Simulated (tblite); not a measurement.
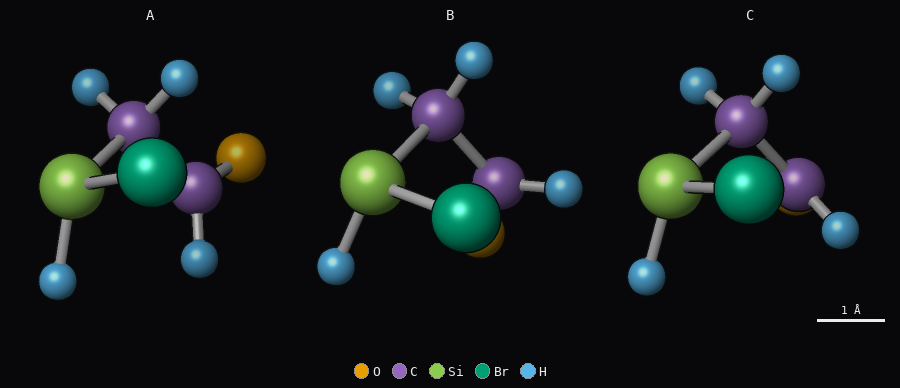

3 geometries from one relaxation of C$_{2}$H$_{4}$BrOSi (multiplicity 2), in shuffled order. The picture is a ball-and-stick view, seen from a free direction.

All numbers below come from tblite, GFN2-xTB geometry optimisation, gas phase. 

> Order the frames from highest to lowest energy.

A, C, B. They are steps 0, 35, 88, at +0.448 eV, +0.131 eV relative to the last. After 88 geometry steps the energy has fallen by 0.448 eV. An H atom moves most after the best rigid fit: 1.50 Å. By element the largest moves are H 1.50 Å, O 1.46 Å, Br 0.77 Å, C 0.21 Å, Si 0.08 Å. Near-neighbour distances that change, for instance: C–Si 1.841 → 1.918 Å, C–C 1.527 → 1.480 Å, C–H 1.118 → 1.088 Å, Br–Si 2.256 → 2.233 Å. Among the angles between lasting bonds that change: C–C–Si 113.3° → 102.6°, C–C–H 104.4° → 112.3°, C–C–H 120.1° → 114.1°. Among other motions, groups turn about C–C by about 85°, C–Si by about 30°. Cost: 0.33 s on 1 thread of Arm Neoverse V2 (shared host).
